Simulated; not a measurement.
# Single-point calculation, with input and output: LaHg2

LaHg2 (P6/mmm, 3 atoms in the cell), computed with DFT PBE, scalar-relativistic, plane waves, PAW, no spin polarisation.

The structure was built on a prototype by a generator; it need not be a known phase.

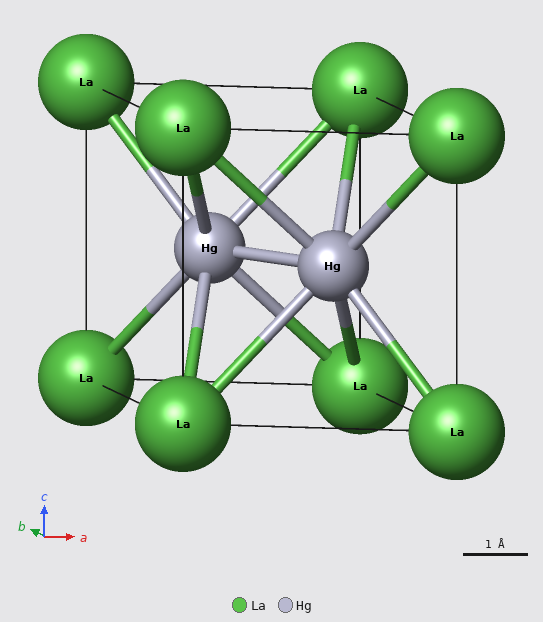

Fig. 1: The structure (ball-and-stick view of the cell of the calculation, seen slightly off an axis). An atom can appear more than once, as a periodic image.

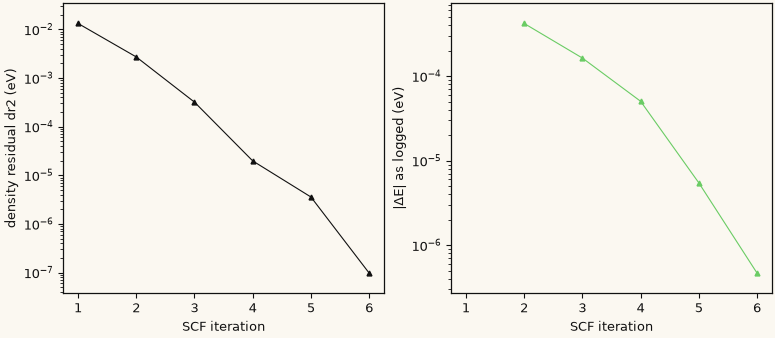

Fig. 2: Convergence of the self-consistent field: density residual dr2 and size of the energy change against the SCF iteration. The residual falls at every step.

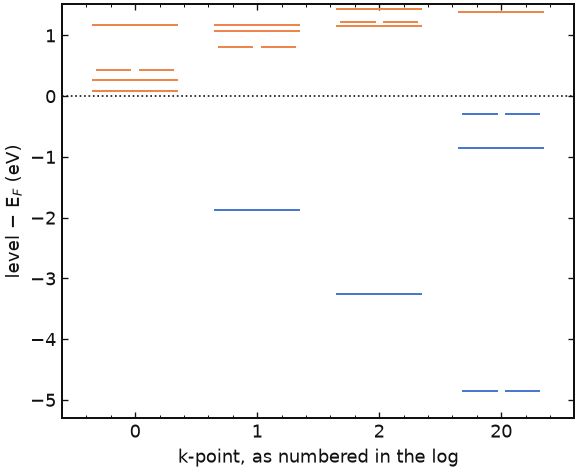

Fig. 3: Kohn–Sham levels near the Fermi level (dotted) at the few k-points that the log prints; levels within 0.02 eV of each other stand side by side. The system is metallic on the full mesh.

The input and output of the run follow.

Input:
```yaml
crystal:
  lattice:
    - [4.37019246, 0.0, 0.0]
    - [-2.18509623, 3.78469769, 0.0]
    - [0.0, 0.0, 4.73187861]
  atoms:
    - { symbol: La, position: [0.0, 0.0, 0.0] }
    - { symbol: Hg, position: [0.3333333333, 0.6666666667, 0.5] }
    - { symbol: Hg, position: [0.6666666667, 0.3333333333, 0.5] }
basis:
  ecutwfc: 420
kpoints:
  mp_grid: { grid: [6, 6, 4] }
hamiltonian:
  xc: pbe
scf:
  occupations: { method: gaussian, width: 0.1 }
output:
  forces: true
  stress: true
  eigenvalues: true
```

Command:
```bash
dft run input.yaml --threads 8 --pin off --max-ram 14336MiB --backend cpu --events-out ev --progress --plain --runs-dir out
```

What the program printed:
```
Engine: dft, aarch64-unknown-linux-gnu
Pseudopotentials: kind: paw
Pseudopotential: La, paw, valence charge 11, recommended cutoff 420 eV (normal), La.paw
Pseudopotential: Hg, paw, valence charge 20, recommended cutoff 420 eV (normal), Hg.paw
Functional definition: PBE
  parameter kappa = 0.804
  parameter beta = 0.06672455060314922
  exchange = pbe_x(kappa = kappa, mu = beta*pi^2/3)
  correlation = pbe_c(beta = beta)
Crystal: 3 atoms, lattice volume = 78.265 Å³
Basis set: ecut = 420 eV, 1545 PW (Γ), exchange–correlation on 60×60×64 points (8 copies of the dense FFT grid, shifted against one another)
Bands: 31, of which v1, the nominal top of the filled ones, is band 26 counted from 1 (25 counted from 0)
Symmetry: 24 space group operations
Space group: P6/mmm (ITA 191), of the structure as read, at distance tolerance 4.3e-5 Å
k-points: 21 of 144
Non-local potential: La, projectors of the file, l = 0: 3, l = 1: 2, l = 2: 2, l = 3: 3
Non-local potential: Hg, projectors of the file, l = 0: 3, l = 1: 2, l = 2: 2, l = 3: 1
PAW form: soft (Blöchl's): semilocal exchange-correlation on the pseudo side does not see the compensation charge
PAW one-centre angular grid: La, 590 points (default); XC on 64 Gauss nodes
PAW one-centre angular grid: Hg, 590 points (default); XC on 64 Gauss nodes
Initial density: superposition of atomic densities (neutral atoms: chi_scale 0, normalization atom), corrected by the library's trained network
Initial wavefunctions: pseudopotential atomic-orbital guess
Functional: x = pbe(κ = 0.804, μ = 0.2195149727645171), c = pbe(β = 0.06672455060314922)
SCF iter   1: F=—  HF=-33876.948357 eV  |F-HF|=—  |Δ(HF+E_count)|=         —  Δρ=3.62e-3  dr2=1.33e-2  ethr=1.77e-3  ⟨swp⟩=4.8  Hψ=2229  notcnv=0
preconditioner: auto → Resta (q_TF=auto, 2.540 Å⁻¹)  ε∞=7.4  [insulator: Δε(μ)=0.135 eV  Ē_g=9.507 eV  σ=0.100 eV  W_gap=0.64  n_scr=20 (ndim 8)  ℏωp=24.1 eV  f_vac=0.000  D(μ)=3.18/eV (n_scr^D=22)  ε∞_Penn≈7.4]
SCF iter   2: F=—  HF=-33876.948778 eV  |F-HF|=—  |Δ(HF+E_count)|=   4.21e-4  Δρ=1.79e-3  dr2=2.72e-3  ethr=2.61e-5  ⟨swp⟩=2.3  Hψ=1437  notcnv=0  defer=14
SCF iter   3: F=—  HF=-33876.948615 eV  |F-HF|=—  |Δ(HF+E_count)|=   1.64e-4  Δρ=5.92e-4  dr2=3.20e-4  ethr=5.33e-6  ⟨swp⟩=2.0  Hψ=921  notcnv=0  defer=14
SCF iter   4: F=—  HF=-33876.948665 eV  |F-HF|=—  |Δ(HF+E_count)|=   5.05e-5  Δρ=1.62e-4  dr2=1.98e-5  ethr=6.27e-7  ⟨swp⟩=2.0  Hψ=990  notcnv=0  defer=14
SCF iter   5: F=—  HF=-33876.948660 eV  |F-HF|=—  |Δ(HF+E_count)|=   5.47e-6  Δρ=5.22e-5  dr2=3.58e-6  ethr=3.89e-8  ⟨swp⟩=2.0  Hψ=1087  notcnv=0  defer=14
SCF iter   6: F=-33876.948660 eV  HF=-33876.948660 eV  |F-HF|=7.57e-9  |Δ(HF+E_count)|=   4.68e-7  Δρ=1.09e-5  dr2=9.75e-8  ethr=1.96e-10  ⟨swp⟩=6.9  Hψ=3387  notcnv=0
SCF 1 converged in 6 iterations: F = -33876.948660 eV  dr2 = 9.75e-8
  greatest PAW one-centre occupation: 1.000 electrons in one spin orbital (limit 2), on the Hg atom at site 2 (counted from 0), in its partial waves of l = 0
SCF converged after 6 iterations
Free energy (F): -33876.948660 eV
Harris-Foulkes:  -33876.948660 eV  (|F-HF|=7.57e-9)
Internal energy: -33876.932288 eV  (E = F + TS)
E sigma→0 (E₀):  -33876.940474 eV
Entropy (-TS):   -0.016372 eV (-5.457 meV/atom)
Fermi energy:    14.785117 eV
--- Per-component energies (eV) ---
  E_band       = -821.978927
  E_kinetic    = 1406.534610
  E_local      = -6777.758808  (includes V_loc(G=0)·N_el)
  E_nonlocal   = 234.625472
  E_hartree    = 2967.638263
  E_xc         = -584.893732
  E_vxc        = -678.679911  (∫ρ·V_xc dr)
  E_paw        = -25302.435977  (= ΣΔE_a)
  E_vpaw       = -941.985914  (= ΣTr[D̂ρ^β])
  E_aug_tail   = 0.001882  (compensation charges beyond the density's cutoff)
  E_ewald      = -5820.643997
  E_smearing   = -0.016372  (= −TS)
  E_closure    = -0.000000  (closes the sum)
  Σ components = -33876.948660   (vs F -33876.948660, Δ=0.00e0)
--- Forces (eV/Å), atoms counted from 1 ---
  atom   1  La    -0.00000000     0.00000000     0.00000000
  atom   2  Hg     0.00000000    -0.00000000     0.00000000
  atom   3  Hg    -0.00000000     0.00000000     0.00000000
  max |Σ_I F_I| component: 8.14e-31 eV/Å
--- Stress (GPa, compression-positive) ---
       21.977482      -0.000000       0.000000
        0.000000      21.977482       0.000000
        0.000000       0.000000       1.082708
  P = ⅓ Tr σ = 15.0126 GPa (150.126 kbar)
--- Band table (eV; the first three rows and the last of 21) ---
  k-point 0: bands = ["-100.9206", "-100.8908", "-49.5128", "-49.5128", "-49.3018", "-49.2557", "-49.2557", "-49.2500", "-18.3622", "-2.0445", "-1.9216", "-1.9216", "4.8496", "6.4451", "6.4451", "6.4455", "6.4455", "7.0476", "7.0476", "7.0597", "7.9576", "7.9576", "8.0394", "14.8672", "15.0501", "15.2141", "15.2141", "15.9519", "16.3464", "16.3464", "16.3499"]
  k-point 1: bands = ["-100.9206", "-100.8908", "-49.5128", "-49.5128", "-49.3019", "-49.2557", "-49.2557", "-49.2500", "-18.3596", "-2.1393", "-1.9179", "-1.9179", "5.0227", "6.4080", "6.4080", "6.4517", "6.4517", "6.9887", "6.9887", "7.4509", "8.0148", "8.0148", "8.0960", "12.9168", "15.5931", "15.5931", "15.8552", "15.9481", "16.3665", "16.3665", "16.3901"]
  k-point 2: bands = ["-100.9206", "-100.8908", "-49.5128", "-49.5128", "-49.3019", "-49.2557", "-49.2557", "-49.2501", "-18.3570", "-2.2298", "-1.9143", "-1.9143", "5.1756", "6.3769", "6.3769", "6.4524", "6.4524", "6.9356", "6.9356", "8.0465", "8.0662", "8.0662", "8.1541", "11.5241", "15.9437", "15.9962", "15.9962", "16.2130", "16.3982", "16.3982", "16.4455"]
  k-point 20: bands = ["-100.9057", "-100.9057", "-49.5383", "-49.3848", "-49.3848", "-49.2760", "-49.2760", "-49.2296", "-18.3360", "-2.1134", "-2.1134", "-2.1099", "5.0753", "5.8081", "5.8081", "6.0622", "7.1496", "7.1496", "7.7880", "7.7880", "8.3915", "9.4148", "9.9351", "9.9351", "13.9315", "14.4890", "14.4890", "16.1624", "16.3205", "16.3471", "16.3471"]
```

Key numbers:

- outcome: converged
- space group (tolerance 0.01 Å): P6/mmm (191)
- electrons treated: 51
- free energy: −33876.9487 eV
- Fermi energy: 14.785 eV
- gap on the k-point mesh: none (metallic)
- pressure: 15.01 GPa
- largest force (length of the vector): under 0.001 eV/Å
- hardware: 8 threads of Arm Neoverse V2, 24 GiB of memory available, shared host
- wall time: 0.51 s (CPU time 2.7 s)
- peak memory: 0.43 GiB

Remarks:

Spin–orbit coupling is left out, which matters for Hg.
